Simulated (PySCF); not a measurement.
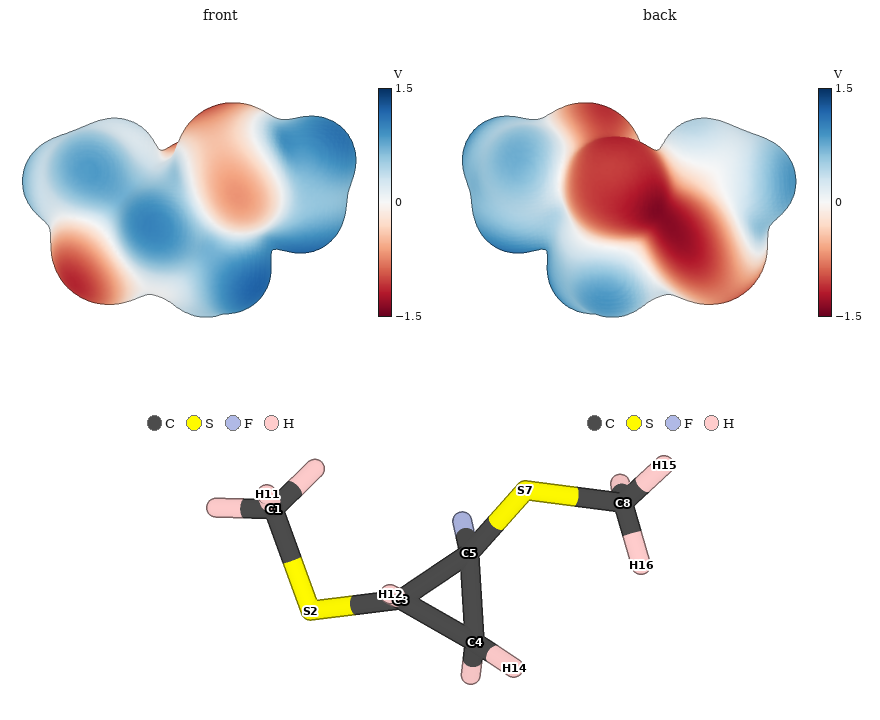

Figure. C$_{5}$H$_{9}$FS$_{2}$ (SMILES CS[C@H]1C[C@]1(F)SC). The molecular electrostatic potential painted on the density surface at 0.002 e/bohr³, seen from the front and from behind; the colour scale runs from red (negative) to blue (positive). The bare structure is drawn below in the same view.

Geometry: GFN2-xTB.

Level of theory: PySCF 2.14.0, WP04/pcSseg-1, SCF density, in a chloroform solvent model, non-relativistic.

The calculation's input:

```
{"job": {"xc": "WP04", "basis": "pcSseg-1", "solvent": "chloroform", "kind": "nmr", "pop": true}, "charge": 0, "multiplicity": 1}
C     -2.991843     0.557347     0.158720
S     -2.316298    -1.101118    -0.143997
C     -0.732621    -0.890748     0.673353
C      0.491084    -1.515623     0.060082
C      0.326212    -0.030932     0.051675
F      0.065717     0.561159    -1.149189
S      1.321589     1.011046     1.118038
C      2.885636     0.919677     0.195488
H     -3.998405     0.562348    -0.245373
H     -2.379112     1.292861    -0.353263
H     -3.014155     0.747647     1.227927
H     -0.808856    -0.863327     1.753082
H      0.360271    -2.021596    -0.885169
H      1.231100    -1.953622     0.712213
H      3.591408     1.554735     0.719790
H      3.237990    -0.107538     0.181646
H      2.723285     1.289715    -0.812266
```

Command:

```sh
OMP_NUM_THREADS=1 python ens_run.py task.json out
```

Question: Where is the surface potential most negative and most positive?

Answer: The most negative region (about −1.4 V) lies over S2 and F6, the most positive (about +1.2 V) over H14 and H16.

Time and hardware: the WP04/pcSseg-1 NMR shielding run behind this (17 atoms in its input) took 39 s on one thread of Intel Xeon Platinum 8488C, with a peak memory of 1.1 GiB. The host was shared with other jobs.
